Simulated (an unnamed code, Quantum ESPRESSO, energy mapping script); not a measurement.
## Spin model of MnSe in the zinc-blende structure from collinear orders (isotropic strain to volume × 1.05)

Wanted: the magnetic order of MnSe in the zinc-blende structure, its couplings and an estimate of its ordering temperature, by PBE+U (4.6 eV), QE, GBRV.

Main program and level: Quantum ESPRESSO 7.5; PBE with U = 4.6 eV on Mn d, ortho-atomic projectors; plane waves, U on orthogonalised atomic orbitals unless named otherwise, collinear spin, no spin–orbit coupling.

**1. Starting point**

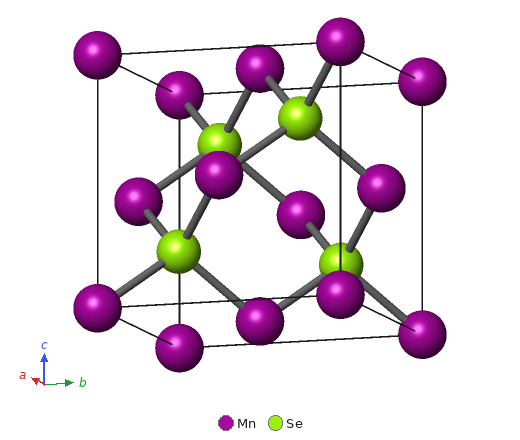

Start, viewed from a free direction; manganese purple, selenium green. This picture shows the conventional cell, with its axes. Bonds to atoms that aren't drawn are left out. Some periodic images of atoms are drawn too.

This cell was built for the study (zincblende prototype, lattice guessed from radii), not taken from an experiment; the compound need not form in this structure.

The parent cell was relaxed beforehand in the unnamed code under PBE with U = 4.2 eV on Mn d, ortho-atomic projectors, from parallel moments.

This cell differs from the relaxed one by: isotropic strain to volume × 1.05. Atoms follow the cell and are not relaxed.

A Hubbard U penalises fractional filling of the shell. It raises the cost of virtual hops to the neighbours, so couplings that rest on such hops usually weaken. These runs use Quantum ESPRESSO.

**2. Order 1: parallel, cell A of 4 atoms**

The parallel order is the zero of energy for this cell and mesh.

The potential files are GBRV's for PBE; pw.x takes the functional from them.

File pw.in:

```
&control
  calculation = 'scf'
  prefix = 'pw'
  outdir = './tmp/'
  pseudo_dir = './pseudo/'
  verbosity = 'low'
/
&system
  ibrav = 0
  nat = 4
  ntyp = 2
  ecutwfc = 45
  ecutrho = 360
  nbnd = 38
  occupations = 'smearing'
  smearing = 'fd'
  degauss = 0.00367493
  nspin = 2
  starting_magnetization(1) = 0.3000
/
&electrons
  conv_thr = 1.0e-08
  electron_maxstep = 120
  mixing_beta = 0.3
  mixing_mode = 'plain'
/
ATOMIC_SPECIES
  Mn 54.9380 Mn.upf
  Se 78.9710 Se.upf
CELL_PARAMETERS angstrom
  0.00000000 -3.07113912 -3.07113912
  -3.07113912 0.00000000 -3.07113912
  3.07113912 3.07113912 -6.14227824
ATOMIC_POSITIONS crystal
  Mn 0.50000000 0.50000000 0.50000000
  Mn 0.00000000 0.00000000 0.00000000
  Se 0.12500000 0.12500000 0.62500000
  Se 0.62500000 0.62500000 0.12500000
K_POINTS automatic
  6 6 6 0 0 0
HUBBARD {ortho-atomic}
U Mn-3d 4.6
```

The run is started by

```bash
$ OMP_NUM_THREADS=1 mpirun -n 8 pw.x -nk 8 -in pw.in > pw.out
```

Log:

```text
Program PWSCF v.7.5 starts
[...]
unit-cell volume          =     781.9069 (a.u.)^3
     number of atoms/cell      =            4
[...]
number of electrons       =        42.00
     number of Kohn-Sham states=           38
     kinetic-energy cutoff     =      45.0000  Ry
     charge density cutoff     =     360.0000  Ry
     scf convergence threshold =      1.0E-08
[...]
Exchange-correlation= SLA  PW   PBE  PBE
[...]
Hubbard projectors: ortho-atomic
     Hubbard parameters of DFT+U (Dudarev formulation) in eV:
[...]
atomic species   magnetization
[...]
6 Sym. Ops. (no inversion) found
[...]
number of k points=    32  Fermi-Dirac smearing, width (Ry)=  0.0037
[...]
Number of occupied Hubbard levels =   10.0000
     Atomic wfc used for Hubbard projectors are orthogonalized
[...]
iteration #  1     ecut=    45.00 Ry     beta= 0.30
[...]
Number of occupied Hubbard levels =    9.9651
     total energy              =    -509.45415283 Ry
     estimated scf accuracy    <       0.94667860 Ry
     total magnetization       =    10.00 Bohr mag/cell
     absolute magnetization    =    10.04 Bohr mag/cell
     iteration #  2     ecut=    45.00 Ry     beta= 0.30
[...]
total energy              =    -509.60381458 Ry
     estimated scf accuracy    <       0.05576077 Ry
     total magnetization       =    10.00 Bohr mag/cell
     absolute magnetization    =    10.03 Bohr mag/cell
     iteration #  3     ecut=    45.00 Ry     beta= 0.30
[...]
total energy              =    -509.62143666 Ry
     estimated scf accuracy    <       0.01933838 Ry
     total magnetization       =    10.00 Bohr mag/cell
     absolute magnetization    =    10.03 Bohr mag/cell
     iteration #  4     ecut=    45.00 Ry     beta= 0.30
[...]
total energy              =    -509.62276887 Ry
     estimated scf accuracy    <       0.00241132 Ry
     total magnetization       =    10.00 Bohr mag/cell
     absolute magnetization    =    10.07 Bohr mag/cell
     iteration #  5     ecut=    45.00 Ry     beta= 0.30
[...]
total energy              =    -509.62301006 Ry
     estimated scf accuracy    <       0.00024391 Ry
     total magnetization       =    10.00 Bohr mag/cell
     absolute magnetization    =    10.06 Bohr mag/cell
     iteration #  6     ecut=    45.00 Ry     beta= 0.30
[...]
total energy              =    -509.62314190 Ry
     estimated scf accuracy    <       0.00025028 Ry
     total magnetization       =    10.00 Bohr mag/cell
     absolute magnetization    =    10.07 Bohr mag/cell
     iteration #  7     ecut=    45.00 Ry     beta= 0.30
[...]
total energy              =    -509.62312965 Ry
     estimated scf accuracy    <       0.00006312 Ry
     total magnetization       =    10.00 Bohr mag/cell
     absolute magnetization    =    10.07 Bohr mag/cell
     iteration #  8     ecut=    45.00 Ry     beta= 0.30
[...]
total energy              =    -509.62314456 Ry
     estimated scf accuracy    <       0.00000086 Ry
     total magnetization       =    10.00 Bohr mag/cell
     absolute magnetization    =    10.07 Bohr mag/cell
     iteration #  9     ecut=    45.00 Ry     beta= 0.30
[...]
total energy              =    -509.62314728 Ry
     estimated scf accuracy    <       0.00000075 Ry
     total magnetization       =    10.00 Bohr mag/cell
     absolute magnetization    =    10.07 Bohr mag/cell
     iteration # 10     ecut=    45.00 Ry     beta= 0.30
[...]
total energy              =    -509.62314739 Ry
     estimated scf accuracy    <       0.00000025 Ry
     total magnetization       =    10.00 Bohr mag/cell
     absolute magnetization    =    10.07 Bohr mag/cell
     iteration # 11     ecut=    45.00 Ry     beta= 0.30
[...]
total energy              =    -509.62314747 Ry
     estimated scf accuracy    <       0.00000002 Ry
     total magnetization       =    10.00 Bohr mag/cell
     absolute magnetization    =    10.07 Bohr mag/cell
     iteration # 12     ecut=    45.00 Ry     beta= 0.30
[...]
Magnetic moment per site  (integrated on atomic sphere of radius R)
     atom   1 (R=0.253)  charge= 13.1650  magn=  4.5832
     atom   2 (R=0.253)  charge= 13.1650  magn=  4.5832
     atom   3 (R=0.253)  charge=  4.1936  magn= -0.0137
     atom   4 (R=0.253)  charge=  4.1936  magn= -0.0137
     End of self-consistent calculation
     =================== HUBBARD OCCUPATIONS ===================
     ------------------------ ATOM    1 ------------------------
     Tr[ns(  1)] (up, down, total) =   4.97855  0.18997  5.16851
     Atomic magnetic moment for atom   1 =   4.78858
     SPIN  1
     eigenvalues:
       0.994  0.994  0.994  0.998  0.998
     eigenvectors (columns):
      -0.000  0.000 -0.000 -0.556 -0.831
      -0.577 -0.245  0.779  0.000 -0.000
[...]
11.0063  11.0676  14.3711  14.4434  14.4434  14.8960
          k =-0.1768-0.1768 0.1768 (  3964 PWs)   bands (ev):
[...]
10.9693  10.9693  14.4125  14.4125  14.5957  14.5965
          k =-0.1768 0.0589-0.0589 (  3985 PWs)   bands (ev):
[...]
11.4917  11.9175  13.6660  14.7684  15.1671  15.5176
          k =-0.1179 0.1179-0.1179 (  3982 PWs)   bands (ev):
[...]
11.6234  11.7327  14.4435  14.4436  14.4784  15.0405
          k =-0.0589 0.1768-0.1768 (  3976 PWs)   bands (ev):
[...]
11.2519  11.7589  13.8774  14.1635  14.5252  15.6497
          k =-0.3536-0.1179 0.1179 (  3976 PWs)   bands (ev):
[...]
11.2276  11.7989  13.4637  13.6203  14.9667  15.8358
          k =-0.2946-0.0589 0.0589 (  3984 PWs)   bands (ev):
[...]
11.4406  11.6307  12.8459  13.8122  15.5720  15.6253
          k =-0.2357 0.0000-0.0000 (  3988 PWs)   bands (ev):
[...]
11.3667  11.3867  12.9553  14.4885  15.3960  15.6465
          k =-0.3536 0.1179-0.1179 (  3994 PWs)   bands (ev):
[...]
k =-0.2946 0.1768-0.1768 (  3984 PWs)   bands (ev):
[...]
k =-0.2357 0.2357-0.2357 (  4009 PWs)   bands (ev):
[...]
k =-0.5303-0.0589 0.0589 (  3990 PWs)   bands (ev):
[...]
k =-0.4714-0.0000 0.0000 (  3967 PWs)   bands (ev):
[...]
k =-0.4125 0.0589-0.0589 (  3990 PWs)   bands (ev):
[...]
k = 0.5303-0.1768 0.1768 (  3976 PWs)   bands (ev):
[...]
k = 0.5893-0.1179 0.1179 (  3991 PWs)   bands (ev):
[...]
k = 0.6482-0.0589 0.0589 (  3996 PWs)   bands (ev):
[... cut ...]
[...]
------ SPIN DOWN ----------
          k = 0.0000 0.0000-0.0000 (  3995 PWs)   bands (ev):
[...]
k = 0.0589 0.0589-0.0589 (  3995 PWs)   bands (ev):
[...]
k = 0.1179 0.1179-0.1179 (  4000 PWs)   bands (ev):
[...]
k =-0.1768-0.1768 0.1768 (  3964 PWs)   bands (ev):
[...]
k =-0.1768 0.0589-0.0589 (  3985 PWs)   bands (ev):
[...]
k =-0.1179 0.1179-0.1179 (  3982 PWs)   bands (ev):
[...]
k =-0.0589 0.1768-0.1768 (  3976 PWs)   bands (ev):
[...]
k =-0.3536-0.1179 0.1179 (  3976 PWs)   bands (ev):
[...]
k =-0.2946-0.0589 0.0589 (  3984 PWs)   bands (ev):
[...]
k =-0.2357 0.0000-0.0000 (  3988 PWs)   bands (ev):
[...]
k =-0.3536 0.1179-0.1179 (  3994 PWs)   bands (ev):
[...]
k =-0.2946 0.1768-0.1768 (  3984 PWs)   bands (ev):
[...]
k =-0.2357 0.2357-0.2357 (  4009 PWs)   bands (ev):
[...]
k =-0.5303-0.0589 0.0589 (  3990 PWs)   bands (ev):
[...]
k =-0.4714-0.0000 0.0000 (  3967 PWs)   bands (ev):
[...]
k =-0.4125 0.0589-0.0589 (  3990 PWs)   bands (ev):
[...]
k = 0.5303-0.1768 0.1768 (  3976 PWs)   bands (ev):
[...]
k = 0.5893-0.1179 0.1179 (  3991 PWs)   bands (ev):
[...]
k = 0.6482-0.0589 0.0589 (  3996 PWs)   bands (ev):
[...]
k = 0.3536-0.3536 0.3536 (  4018 PWs)   bands (ev):
[...]
k =-0.2946-0.0589-0.1768 (  3983 PWs)   bands (ev):
[...]
k =-0.2357 0.0000-0.2357 (  3971 PWs)   bands (ev):
[...]
k =-0.4714-0.2357 0.0000 (  3985 PWs)   bands (ev):
[...]
k =-0.4125-0.1768-0.0589 (  3988 PWs)   bands (ev):
[...]
k = 0.5893-0.3536 0.1179 (  3980 PWs)   bands (ev):
[...]
k = 0.6482-0.2946 0.0589 (  3970 PWs)   bands (ev):
[...]
k = 0.7071-0.2357 0.0000 (  3989 PWs)   bands (ev):
[...]
k = 0.4125-0.5303 0.2946 (  3987 PWs)   bands (ev):
[...]
13.1506  14.0286  15.3326  15.3678  16.4619  17.1796
          k = 0.4714-0.4714 0.2357 (  3991 PWs)   bands (ev):
[...]
13.0340  14.1870  15.0414  15.2698  17.0089  17.2534
          k = 0.5303-0.4125 0.1768 (  3993 PWs)   bands (ev):
[...]
13.2904  14.0611  14.8885  14.9765  16.7199  17.6033
          k = 0.4714-0.4714 0.0000 (  3989 PWs)   bands (ev):
[...]
8.6879   8.7154  10.2334  10.5598  11.1473  11.3231  12.1158  12.9439
    13.4021  13.5532  14.2872  14.7960  15.9608  16.7756
          k = 0.5303-0.4125-0.0589 (  3982 PWs)   bands (ev):
   -72.2761 -72.2761 -41.1035 -41.1035 -41.1031 -41.1031 -41.1030 -41.1030
    -7.0575  -7.0575   1.5897   1.5897   2.1417   2.1417   2.9631   2.9631
     7.3081   7.3081   7.9186   7.9186   8.1459   8.1459   8.4718   8.4718
     8.7017   8.7017  10.3624  10.3624  11.2694  11.2694  12.4450  12.4450
    13.5313  13.5313  14.5811  14.5811  16.2703  16.2703
     the Fermi energy is     5.2169 ev
!    total energy              =    -509.62314753 Ry
     estimated scf accuracy    <          1.3E-10 Ry
     smearing contrib. (-TS)   =      -0.00000079 Ry
     internal energy E=F+TS    =    -509.62314674 Ry
     The total energy is F=E-TS. E is the sum of the following terms:
     one-electron contribution =    -347.08845375 Ry
     hartree contribution      =     181.18066504 Ry
     xc contribution           =    -112.72119369 Ry
     ewald contribution        =    -231.06257204 Ry
     Hubbard energy            =       0.06840770 Ry
     total magnetization       =    10.00 Bohr mag/cell
     absolute magnetization    =    10.07 Bohr mag/cell
     convergence has been achieved in  12 iterations
=------------------------------------------------------------------------------=
   JOB DONE.
=------------------------------------------------------------------------------=
```

Elapsed: 35 s, on 8 MPI ranks of Arm Neoverse V1, shared host; peak memory 1.4 GiB.

Spin moment in the sphere by atom:

| atom | spin moment in the sphere (μB) |
| --- | --- |
| Mn1 | 4.58 |
| Mn2 | 4.58 |
| Se3 | -0.01 |
| Se4 | -0.01 |

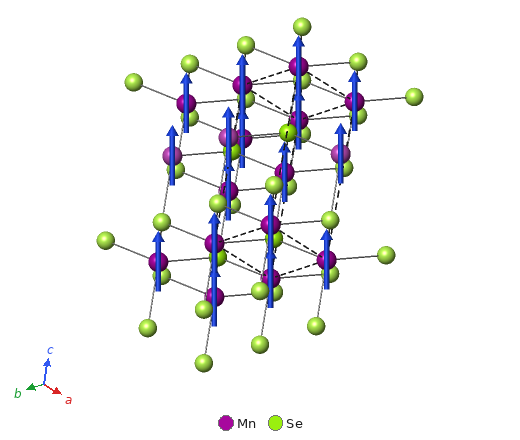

Spin moment in the sphere as arrows, the longest 4.58 μB. Up and down stand for the sign. Arrows give size and sign along the axis of quantisation, drawn up and down the page. 1×2×1 cells are drawn. Some periodic images of atoms are drawn too.

The run ends ferromagnetic.

**3. Run 2 (compensated +−; cell A, 4 atoms)**

This order reverses 6 of the 12 neighbours at 4.34 Å and 6 of the 6 neighbours at 6.14 Å, counted for an average magnetic atom.

pw.in, as its differences from that of step 2:

```diff
@@ -10,6 +10,6 @@
   nat = 4
-  ntyp = 2
+  ntyp = 3
   ecutwfc = 45
   ecutrho = 360
-  nbnd = 38
+  nbnd = 33
   occupations = 'smearing'
@@ -19,2 +19,3 @@
   starting_magnetization(1) = 0.3000
+  starting_magnetization(2) = -0.3000
 /
@@ -27,3 +28,4 @@
 ATOMIC_SPECIES
-  Mn 54.9380 Mn.upf
+  Mn1 54.9380 Mn.upf
+  Mn2 54.9380 Mn.upf
   Se 78.9710 Se.upf
@@ -34,4 +36,4 @@
 ATOMIC_POSITIONS crystal
-  Mn 0.50000000 0.50000000 0.50000000
-  Mn 0.00000000 0.00000000 0.00000000
+  Mn1 0.50000000 0.50000000 0.50000000
+  Mn2 0.00000000 0.00000000 0.00000000
   Se 0.12500000 0.12500000 0.62500000
@@ -41,2 +43,3 @@
 HUBBARD {ortho-atomic}
-U Mn-3d 4.6
+U Mn1-3d 4.6
+U Mn2-3d 4.6
```

Log:

```text
[banner, memory and clock lines left out]
Program PWSCF v.7.5 starts
[...]
unit-cell volume          =     781.9069 (a.u.)^3
     number of atoms/cell      =            4
[...]
number of electrons       =        42.00
     number of Kohn-Sham states=           33
     kinetic-energy cutoff     =      45.0000  Ry
     charge density cutoff     =     360.0000  Ry
     scf convergence threshold =      1.0E-08
[...]
Exchange-correlation= SLA  PW   PBE  PBE
[...]
Hubbard projectors: ortho-atomic
     Hubbard parameters of DFT+U (Dudarev formulation) in eV:
[...]
atomic species   magnetization
[...]
6 Sym. Ops. (no inversion) found
[...]
number of k points=    32  Fermi-Dirac smearing, width (Ry)=  0.0037
[...]
Number of occupied Hubbard levels =   10.0000
     Atomic wfc used for Hubbard projectors are orthogonalized
[...]
iteration #  1     ecut=    45.00 Ry     beta= 0.30
[...]
Number of occupied Hubbard levels =    9.9794
     total energy              =    -509.45817789 Ry
     estimated scf accuracy    <       0.93728354 Ry
     total magnetization       =    -0.00 Bohr mag/cell
     absolute magnetization    =     9.88 Bohr mag/cell
     iteration #  2     ecut=    45.00 Ry     beta= 0.30
[...]
total energy              =    -509.60245505 Ry
     estimated scf accuracy    <       0.06016122 Ry
     total magnetization       =    -0.00 Bohr mag/cell
     absolute magnetization    =     9.94 Bohr mag/cell
     iteration #  3     ecut=    45.00 Ry     beta= 0.30
[...]
total energy              =    -509.62277486 Ry
     estimated scf accuracy    <       0.02099289 Ry
     total magnetization       =    -0.00 Bohr mag/cell
     absolute magnetization    =     9.93 Bohr mag/cell
[...]
total energy              =    -509.62559030 Ry
[...]
iteration # 11     ecut=    45.00 Ry     beta= 0.30
[...]
total energy              =    -509.62559036 Ry
     estimated scf accuracy    <       0.00000003 Ry
     total magnetization       =     0.00 Bohr mag/cell
     absolute magnetization    =     9.97 Bohr mag/cell
     iteration # 12     ecut=    45.00 Ry     beta= 0.30
[...]
Magnetic moment per site  (integrated on atomic sphere of radius R)
     atom   1 (R=0.253)  charge= 13.1677  magn=  4.5537
     atom   2 (R=0.253)  charge= 13.1677  magn= -4.5537
     atom   3 (R=0.253)  charge=  4.1920  magn= -0.0086
[...]
3.2543   3.2543   4.0180   4.4300   4.4300   5.9209   7.8462   8.1681
[...]
11.7393
          k = 0.0589 0.0589-0.0589 (  3995 PWs)   bands (ev):
[...]
11.7973
          k = 0.1179 0.1179-0.1179 (  4000 PWs)   bands (ev):
[...]
11.9403
          k =-0.1768-0.1768 0.1768 (  3964 PWs)   bands (ev):
[...]
k =-0.1768 0.0589-0.0589 (  3985 PWs)   bands (ev):
[...]
k =-0.1179 0.1179-0.1179 (  3982 PWs)   bands (ev):
[...]
k =-0.0589 0.1768-0.1768 (  3976 PWs)   bands (ev):
[...]
k =-0.3536-0.1179 0.1179 (  3976 PWs)   bands (ev):
[...]
k =-0.2946-0.0589 0.0589 (  3984 PWs)   bands (ev):
[...]
k = 0.5303-0.1768 0.1768 (  3976 PWs)   bands (ev):
[...]
k = 0.5893-0.1179 0.1179 (  3991 PWs)   bands (ev):
[...]
k = 0.6482-0.0589 0.0589 (  3996 PWs)   bands (ev):
[...]
[... cut ...]
[...]
k = 0.5303-0.4125-0.0589 (  3982 PWs)   bands (ev):
[...]
------ SPIN DOWN ----------
          k = 0.0000 0.0000-0.0000 (  3995 PWs)   bands (ev):
[...]
k = 0.0589 0.0589-0.0589 (  3995 PWs)   bands (ev):
[...]
k = 0.1179 0.1179-0.1179 (  4000 PWs)   bands (ev):
[...]
k =-0.4714-0.0000 0.0000 (  3967 PWs)   bands (ev):
[...]
k =-0.4125 0.0589-0.0589 (  3990 PWs)   bands (ev):
[...]
k =-0.2946-0.0589-0.1768 (  3983 PWs)   bands (ev):
[...]
k =-0.2357 0.0000-0.2357 (  3971 PWs)   bands (ev):
[...]
k =-0.4714-0.2357 0.0000 (  3985 PWs)   bands (ev):
[...]
k =-0.4125-0.1768-0.0589 (  3988 PWs)   bands (ev):
[...]
k = 0.5303-0.4125 0.1768 (  3993 PWs)   bands (ev):
[...]
k = 0.4714-0.4714 0.0000 (  3989 PWs)   bands (ev):
[...]
12.9904
          k = 0.5303-0.4125-0.0589 (  3982 PWs)   bands (ev):
[...]
1.5786   2.2051   2.4434   3.1440   3.2311   7.4251   7.8145   8.1053
     8.2492   8.5507   9.6638   9.7383  10.4422  10.9314  11.8347  12.1264
    13.0670
     the Fermi energy is     5.2329 ev
!    total energy              =    -509.62559041 Ry
     estimated scf accuracy    <          6.3E-09 Ry
     smearing contrib. (-TS)   =      -0.00000000 Ry
     internal energy E=F+TS    =    -509.62559041 Ry
     The total energy is F=E-TS. E is the sum of the following terms:
     one-electron contribution =    -347.15034940 Ry
     hartree contribution      =     181.22833699 Ry
     xc contribution           =    -112.71448732 Ry
     ewald contribution        =    -231.06257204 Ry
     Hubbard energy            =       0.07348135 Ry
     total magnetization       =    -0.00 Bohr mag/cell
     absolute magnetization    =     9.97 Bohr mag/cell
     convergence has been achieved in  12 iterations
```

Run time: 35 s. Hardware: 8 MPI ranks; peak memory 1.4 GiB; 4.6 min of CPU time.

Spin moment in the sphere by atom:

| atom | spin moment in the sphere (μB) |
| --- | --- |
| Mn1 | 4.55 |
| Mn2 | -4.55 |
| Se3 | -0.01 |
| Se4 | 0.01 |

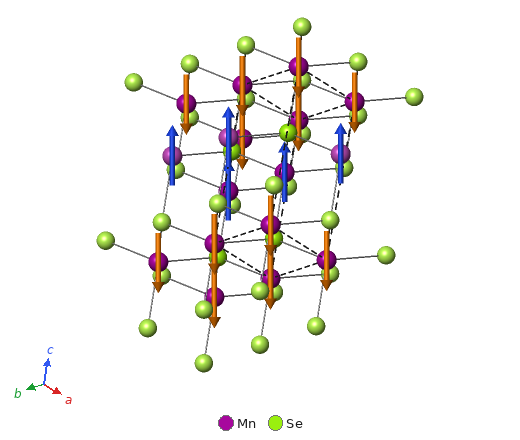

Spin moment in the sphere as arrows, the longest 4.55 μB. Up and down stand for the sign. Arrows give size and sign along the axis of quantisation, drawn up and down the page. The two directions have two colours. 1×2×1 cells are drawn. Some periodic images of atoms are drawn too.

The run ends antiferromagnetic, 16.62 meV a magnetic atom below the parallel order of its cell.

**4. Order 3: parallel, cell B of 4 atoms**

The parallel order again, as the reference for this cell.

This run holds the same structure in another cell (c 7.523 → 6.142 Å, α 73.2 → 90.0°, β 73.2 → 90.0°, γ 60.0 → 90.0°).

File pw.in:

```
&control
  calculation = 'scf'
  prefix = 'pw'
  outdir = './tmp/'
  pseudo_dir = './pseudo/'
  verbosity = 'low'
/
&system
  ibrav = 0
  nat = 4
  ntyp = 2
  ecutwfc = 45
  ecutrho = 360
  nbnd = 38
  occupations = 'smearing'
  smearing = 'fd'
  degauss = 0.00367493
  nspin = 2
  starting_magnetization(1) = 0.3000
/
&electrons
  conv_thr = 1.0e-08
  electron_maxstep = 120
  mixing_beta = 0.3
  mixing_mode = 'plain'
/
ATOMIC_SPECIES
  Mn 54.9380 Mn.upf
  Se 78.9710 Se.upf
CELL_PARAMETERS angstrom
  0.00000000 -3.07113912 -3.07113912
  0.00000000 3.07113912 -3.07113912
  6.14227824 0.00000000 0.00000000
ATOMIC_POSITIONS crystal
  Mn 0.50000000 0.50000000 0.50000000
  Mn 0.00000000 0.00000000 0.00000000
  Se 0.00000000 0.50000000 0.75000000
  Se 0.50000000 0.00000000 0.25000000
K_POINTS automatic
  5 5 4 0 0 0
HUBBARD {ortho-atomic}
U Mn-3d 4.6
```

Log:

```text
[banner, memory and clock lines left out]
Program PWSCF v.7.5 starts
[...]
unit-cell volume          =     781.9069 (a.u.)^3
     number of atoms/cell      =            4
[...]
number of electrons       =        42.00
     number of Kohn-Sham states=           38
     kinetic-energy cutoff     =      45.0000  Ry
     charge density cutoff     =     360.0000  Ry
[...]
The total energy is F=E-TS. E is the sum of the following terms:
     one-electron contribution =    -347.09011106 Ry
     hartree contribution      =     181.18311739 Ry
     xc contribution           =    -112.72179517 Ry
     ewald contribution        =    -231.06257204 Ry
     Hubbard energy            =       0.06841772 Ry
     total magnetization       =    10.00 Bohr mag/cell
     absolute magnetization    =    10.07 Bohr mag/cell
     convergence has been achieved in  12 iterations
[key lines of the parts left out:]
!    total energy              =    -509.62294458 Ry
the Fermi energy is     5.2103 ev
```

The job ended after 22 s (8 MPI ranks; peak memory 1.2 GiB).

The run ends ferromagnetic. For each magnetic atom its energy differs from the parallel run of the first cell by 1.38 meV, an error that one common reference would have brought in.

[end of part 1 of 2]

[Logs and program files are shortened in this print: banners, set-up blocks, solver, clock and traceback lines can be left out without a mark of their own.]

[Logs are printed without paths, hosts, clocks, repeated set-up lines and the standing remarks that a program may print on its own settings, such as how far it seeks lower states.]

[Hosts, paths, dates, database ids (printed as entryN), source tags and the programs' standing remarks are cut or masked in the printed files.]

[Where a cell is said to come from a database of computed structures, the database is the Materials Project.]
